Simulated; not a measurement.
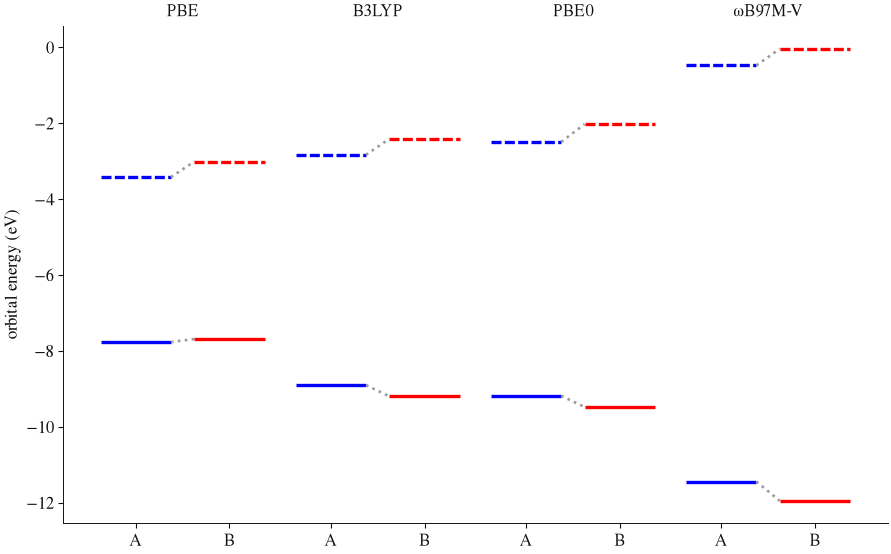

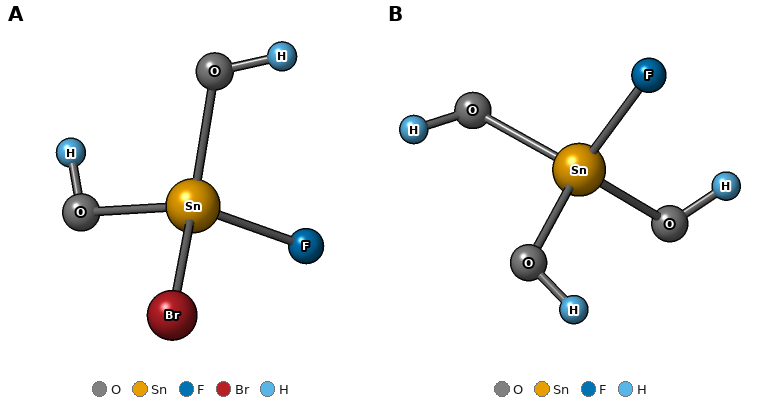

One change: A, SnH₂O₂BrF (SMILES [OH][Sn]([OH])([F])[Br]), becomes B, SnH₃O₃F (SMILES [OH][Sn]([OH])([OH])[F]). Br on Sn is replaced by OH. HOMO (solid) and LUMO (dashed) computed in def2-TZVPP at PBE0-D4/def2-TZVP geometries, both minima by their frequencies, gas phase.

**What does the change do to HOMO and LUMO?**

PBE: the HOMO rises by 0.08 eV, the LUMO rises by 0.41 eV, and the separation goes from 4.35 to 4.68 eV. B3LYP: the HOMO falls by 0.29 eV, the LUMO rises by 0.43 eV, and the separation goes from 6.07 to 6.79 eV. PBE0: the HOMO falls by 0.29 eV, the LUMO rises by 0.47 eV, and the separation goes from 6.69 to 7.45 eV. ωB97M-V: the HOMO falls by 0.51 eV, the LUMO rises by 0.44 eV, and the separation goes from 10.97 to 11.92 eV.

**Do the functionals agree on the effect?**

Not on every direction; the HOMO shift lies between −0.51 and 0.08 eV and the LUMO shift between 0.41 and 0.47 eV, while the separations themselves differ by up to 7.2 eV between functionals.

Known limits of this run: core potentials past krypton; spin-orbit coupling is left out, and with Sn it can shift these values.
